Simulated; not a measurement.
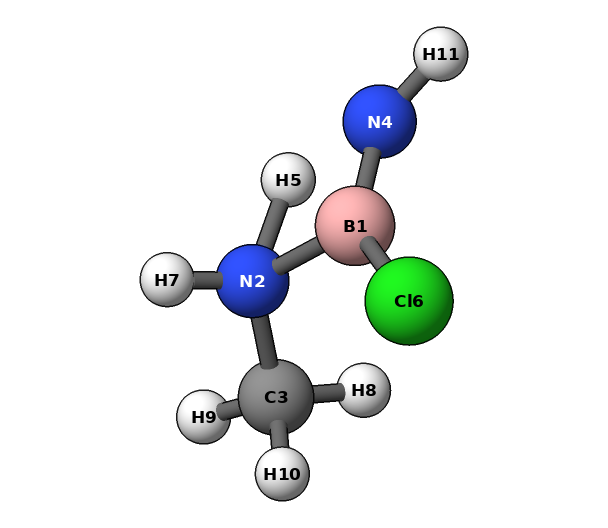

The questions are on Mulliken charges. Computed geometry: PBE0-D4/def2-TZVP saddle-point search. Level of theory: RKS PBE0-D4/def2-TZVP.

Question: Which atom carries the highest charge (most positive or least negative)?

Answer: H5 (0.32 e).

Question: And the lowest?

Answer: N4 (−0.49 e).

Give the Mulliken charges atom by atom.

```
atom  value (e)
  B1       0.12
  N2      −0.35
  C3      −0.28
  N4      −0.49
  H5       0.32
 Cl6      −0.19
  H7       0.24
  H8       0.15
  H9       0.14
 H10       0.14
 H11       0.21
```

Mulliken values depend strongly on the basis set and can even reverse the polarity of a bond.

A run of the PBE0-D4/def2-TZVP vibrational analysis behind this (11 atoms in its input) took 2.3 min on 4 threads of Arm Neoverse V2. The host was shared, and the program was a development build.
